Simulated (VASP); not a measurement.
# Bands of 1T-PtSe₂ bilayer along high-symmetry lines

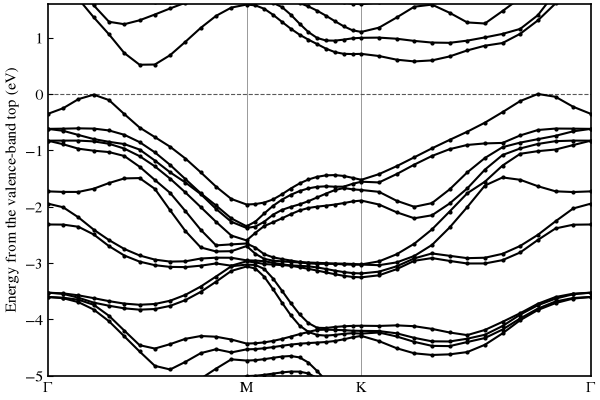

1T-PtSe₂ bilayer, a = 3.703 Å in the plane. The plot shows bands computed with PBE in VASP (a plane-wave cutoff of 350 eV and 9 × 9 × 1 k-points). Dots are the computed points. Zero is the top of the valence band.

On the lines shown, the highest filled state is between Γ and K (about 23 % of the way from Γ), the lowest empty one between Γ and M (about 46 % of the way from Γ). The gap between them is 0.52 eV and indirect; the smallest vertical gap is 1.08 eV, between Γ and M (about 38 % of the way from Γ). Another maximum, between Γ and M (about 23 % of the way from Γ), lies only 12 meV lower. Spin–orbit coupling is left out.

| point | highest filled (eV) | lowest empty (eV) | difference (eV) |
| --- | --- | --- | --- |
| Γ | −0.35 | 2.11 | 2.47 |
| M | −1.96 | 1.59 | 3.55 |
| K | −1.52 | 0.71 | 2.24 |

Some of these levels lie outside the frame of the plot.

The run (VASP, SCF and bands, PBE+D3(BJ), PtSe2, 6 atoms, k-mesh 9×9×1, cutoff 350 eV) took 25 s on 4 MPI ranks of Intel Xeon 6975P-C (Granite Rapids), shared host.
